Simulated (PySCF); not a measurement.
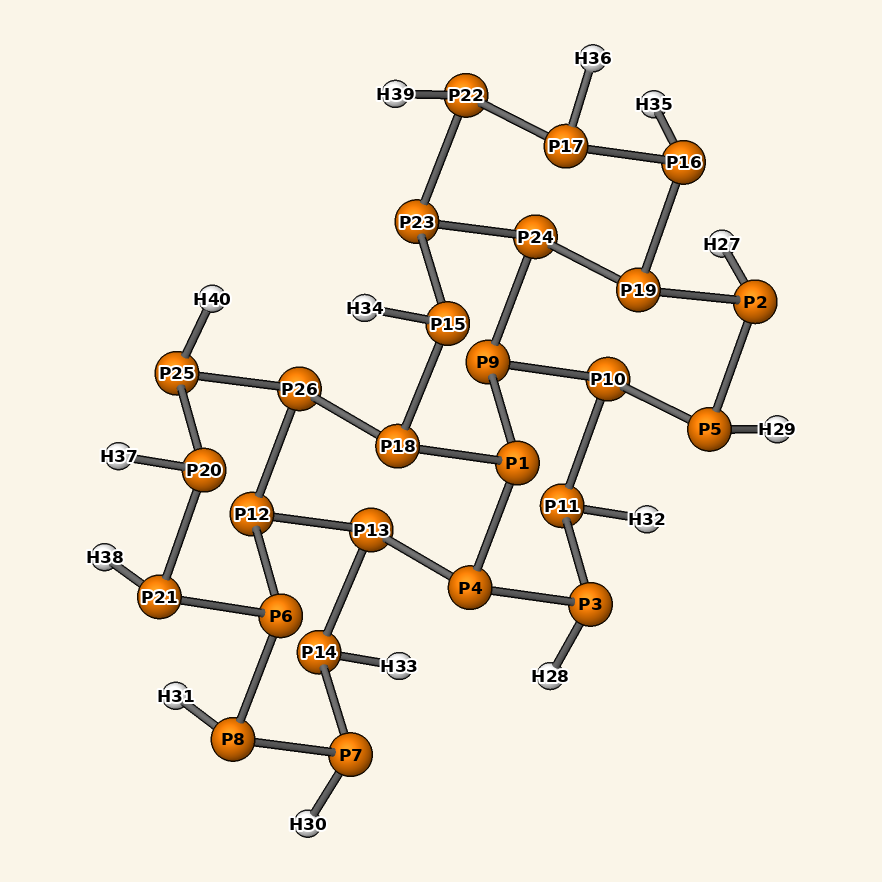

The questions are on Mulliken charges. Computed geometry: GFN2-xTB optimisation. No frequency run is at hand to confirm it as a minimum. Level of theory: CAM-B3LYP/def2-SVP, gas phase (PySCF 2.14.0).

List the Mulliken charges.

| atom | value (e) |
| --- | --- |
| P1 | −0.01 |
| P2 | 0.05 |
| P3 | 0.05 |
| P4 | −0.04 |
| P5 | 0.03 |
| P6 | −0.10 |
| P7 | −0.01 |
| P8 | 0.05 |
| P9 | −0.04 |
| P10 | −0.06 |
| P11 | 0.02 |
| P12 | −0.01 |
| P13 | −0.07 |
| P14 | 0.05 |
| P15 | 0.09 |
| P16 | 0.04 |
| P17 | 0.00 |
| P18 | −0.03 |
| P19 | −0.11 |
| P20 | −0.01 |
| P21 | 0.05 |
| P22 | 0.04 |
| P23 | −0.10 |
| P24 | −0.01 |
| P25 | 0.05 |
| P26 | −0.06 |
| H27 | 0.02 |
| H28 | 0.00 |
| H29 | 0.01 |
| H30 | 0.01 |
| H31 | 0.02 |
| H32 | 0.01 |
| H33 | 0.00 |
| H34 | 0.01 |
| H35 | 0.02 |
| H36 | 0.01 |
| H37 | 0.01 |
| H38 | 0.02 |
| H39 | 0.00 |
| H40 | 0.00 |

Mulliken values depend strongly on the basis set and can even reverse the polarity of a bond. The geometry is semi-empirical. Around P such bond lengths and angles can be off by a tenth of an ångström or more and by several degrees, and values that hang on the shape move with them.

The TDDFT CAM-B3LYP/def2-SVP run behind this (40 atoms in its input) took 3.4 min (wall time) on 8 threads of Intel Xeon Platinum 8375C, with a peak memory of 5.6 GiB. The host was shared, so the time is rough.
